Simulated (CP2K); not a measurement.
# GFN1-xTB run of C2H6AlN (SMILES CC#[N+][AlH3-])

What is the energy change on altering one bond length of C2H6AlN at GFN1-xTB? 

The calculation is run with CP2K 2026.2.

6 further runs of the same task are left out: 2 that didn't finish, 4 set aside as unsound or not needed.

## (1) The system as given

C2H6AlN has 10 atoms, charge 0, and is taken as a singlet. As SMILES, `CC#[N+][AlH3-]`. Geometry: relaxed at PBE0-D4/def2-TZVP.

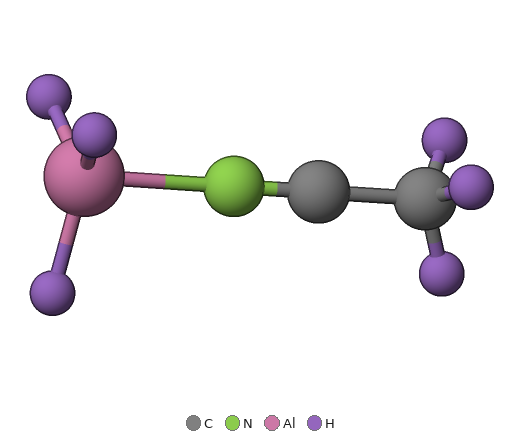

The structure, seen from a chosen angle (carbon grey, nitrogen green, aluminium pink, hydrogen purple).

## (2) A single-point energy at GFN1-xTB

Contents of calc.inp:

```
&GLOBAL
    PROJECT calc
    RUN_TYPE ENERGY
    PRINT_LEVEL MEDIUM
&END GLOBAL

&FORCE_EVAL
    METHOD QS
    &DFT
        CHARGE 0
        MULTIPLICITY 1
        &QS
            METHOD XTB
            EPS_DEFAULT 1.0E-10
            &XTB
                GFN_TYPE TBLITE
                &TBLITE
                    METHOD GFN1
                &END TBLITE
                CHECK_ATOMIC_CHARGES F
            &END XTB
        &END QS
        &POISSON
            PERIODIC NONE
            POISSON_SOLVER ANALYTIC
        &END POISSON
        &SCF
            SCF_GUESS ATOMIC
            EPS_SCF 1.0E-07
            MAX_SCF 150
            ADDED_MOS 2
            &DIAGONALIZATION
                ALGORITHM STANDARD
            &END DIAGONALIZATION
            &MIXING
                METHOD DIRECT_P_MIXING
                ALPHA 0.4
            &END MIXING
            &SMEAR ON
                METHOD FERMI_DIRAC
                ELECTRONIC_TEMPERATURE [K] 300
            &END SMEAR
        &END SCF
        &PRINT
            &MOMENTS
                PERIODIC F
                REFERENCE COM
                MAX_MOMENT 1
            &END MOMENTS
            &MO ON
                ENERGIES T
                OCCUPATION_NUMBERS T
                NDIGITS 6
                &EACH
                    QS_SCF 0
                &END EACH
                ADD_LAST NUMERIC
            &END MO
            &HIRSHFELD OFF
            &END HIRSHFELD
        &END PRINT
    &END DFT
    &SUBSYS
        &CELL
            ABC [angstrom] 12.4 13.2 12.6
            PERIODIC NONE
        &END CELL
        &COORD
            UNIT bohr
            C     -1.8887813     2.9183041    -2.2990408
            C     -0.6510106     1.0081689    -0.8019998
            N      0.3312690    -0.5058797     0.3855041
            Al     2.0779428    -3.1790863     2.4904701
            H     -2.8325105     4.2679465    -1.0582466
            H     -3.2850999     2.0354240    -3.5332209
            H     -0.4934075     3.9098434    -3.4487502
            H      1.0168616    -5.6523598     1.1122928
            H      0.9278555    -2.4889583     5.2005263
            H      4.9535391    -2.4099677     1.9581342
        &END COORD
        &TOPOLOGY
            &CENTER_COORDINATES
            &END CENTER_COORDINATES
        &END TOPOLOGY
    &END SUBSYS
&END FORCE_EVAL
```

On the command line:

```bash
$ OMP_NUM_THREADS=1 cp2k.psmp calc.inp > calc.out
```

Output:

```text
CP2K| version string:                                       CP2K version 2026.2
[...]
 GLOBAL| Method name                                                        CP2K
[...]
 GLOBAL| Run type                                                         ENERGY
[...]
                             - Atoms:                                         10
[...]
                             - Spherical basis functions:                     33
[...]
 Number of electrons:                                                         22
[...]
  *** SCF run converged in    14 steps ***
[...]
  Fermi energy:                                                -0.30656849606356
[...]
 TB_DIPOLE| Moment [Debye]         -2.94747812       4.52815025      -3.55791625
 TB_DIPOLE| Derivative [a.u.]       0.00000000       0.00000000       0.00000000
[...]
 ENERGY| Total FORCE_EVAL ( QS ) energy [hartree]            -11.924038818236875
[...]
```

It took 1.9 s on 1 thread of Intel Xeon at 2.50GHz (Skylake/Cascade Lake), shared host; peak memory 0.19 GiB.

## (3) The distorted shape at the same level

Contents of job.inp:

```
&GLOBAL
 PROJECT job
 RUN_TYPE ENERGY
 PRINT_LEVEL MEDIUM
&END GLOBAL

&FORCE_EVAL
 METHOD QUICKSTEP
 &DFT
  # Quickstep
  &QS
   METHOD XTB
   EPS_DEFAULT 1.0E-10
   &XTB
    GFN_TYPE TBLITE
    &TBLITE
     METHOD GFN1
    &END TBLITE
    CHECK_ATOMIC_CHARGES F
   &END XTB
  &END QS
  # isolated system
  &POISSON
   PERIODIC NONE
   POISSON_SOLVER ANALYTIC
  &END POISSON
  &SCF
   SCF_GUESS ATOMIC
   EPS_SCF 1.0E-07
   MAX_SCF 150
   ADDED_MOS 2
   &DIAGONALIZATION
    ALGORITHM STANDARD
   &END DIAGONALIZATION
   &MIXING
    METHOD DIRECT_P_MIXING
    ALPHA 0.4
   &END MIXING
   &SMEAR ON
    METHOD FERMI_DIRAC
    ELECTRONIC_TEMPERATURE [K] 300
   &END SMEAR
  &END SCF
  # extra output
  &PRINT
   &MOMENTS
    PERIODIC F
    REFERENCE COM
    MAX_MOMENT 1
   &END MOMENTS
   &MO ON
    ENERGIES T
    OCCUPATION_NUMBERS T
    NDIGITS 6
    &EACH
     QS_SCF 0
    &END EACH
    ADD_LAST NUMERIC
   &END MO
   &HIRSHFELD OFF
   &END HIRSHFELD
  &END PRINT
 &END DFT
 # structure
 &SUBSYS
  &CELL
   ABC 12.4 13.2 12.7
   PERIODIC NONE
  &END CELL
  &COORD
   UNIT bohr
   C     -2.0981270     2.7695448    -2.1265504
   C     -0.8603564     0.8594096    -0.6295093
   N      0.1219232    -0.6546389     0.5579946
   Al     1.8685971    -3.3278455     2.6629605
   H     -3.0418562     4.1191872    -0.8857562
   H     -3.4944456     1.8866648    -3.3607305
   H     -0.4934075     3.9098434    -3.4487502
   H      0.8075159    -5.8011191     1.2847832
   H      0.7185098    -2.6377175     5.3730167
   H      4.7441933    -2.5587270     2.1306246
  &END COORD
  &TOPOLOGY
   &CENTER_COORDINATES
   &END CENTER_COORDINATES
  &END TOPOLOGY
 &END SUBSYS
&END FORCE_EVAL
```

On the command line:

```bash
$ OMP_NUM_THREADS=1 cp2k.psmp -i job.inp > job.out 2>&1
```

Output:

```text
CP2K| version string:                                       CP2K version 2026.2
[...]
 GLOBAL| Method name                                                        CP2K
[...]
 GLOBAL| Run type                                                         ENERGY
[...]
                             - Atoms:                                         10
[...]
                             - Spherical basis functions:                     33
[...]
 Number of electrons:                                                         22
[...]
  *** SCF run converged in    13 steps ***
[...]
  Fermi energy:                                                -0.30989627190331
[...]
 TB_DIPOLE| Moment [Debye]         -2.92296771       4.52900608      -3.56221994
 TB_DIPOLE| Derivative [a.u.]       0.00000000       0.00000000       0.00000000
[...]
 ENERGY| Total FORCE_EVAL ( QS ) energy [hartree]            -11.912194466307740
[...]
```

Wall time 1.8 s (1 thread of Intel Xeon at 2.50GHz (Skylake/Cascade Lake), shared host); peak memory 0.19 GiB.

## (4) What came out

Level: GFN1-xTB.

| quantity | value |
| --- | --- |
| first shape: total energy | -11.92404 Eh |
| first shape: dipole moment (from atomic charges alone) | 6.47 D |
| first shape: HOMO energy | -11.11 eV |
| first shape: LUMO energy | -7.43 eV |
| first shape: HOMO–LUMO gap | 3.68 eV |
| first shape: dispersion energy | -6.57 kJ/mol |
| distorted shape: total energy | -11.91219 Eh |
| distorted shape: dipole moment (from atomic charges alone) | 6.46 D |
| distorted shape: HOMO energy | -11.11 eV |
| distorted shape: LUMO energy | -7.54 eV |
| distorted shape: HOMO–LUMO gap | 3.57 eV |
| distorted shape: dispersion energy | -6.57 kJ/mol |
| energy change with the C1–H7 bond stretched from 1.091 to 1.255 Å | 0.322 eV |

What this shows: With the C1–H7 bond stretched from 1.091 to 1.255 Å the energy rises by 0.32 eV (31.1 kJ/mol). The first shape isn't relaxed at this level, so the change isn't measured from a minimum. The dipole (first shape) comes from point charges on the atoms alone, without atomic dipoles, so it is partial. The dipole (distorted shape) comes from point charges on the atoms alone, without atomic dipoles, so it is partial.
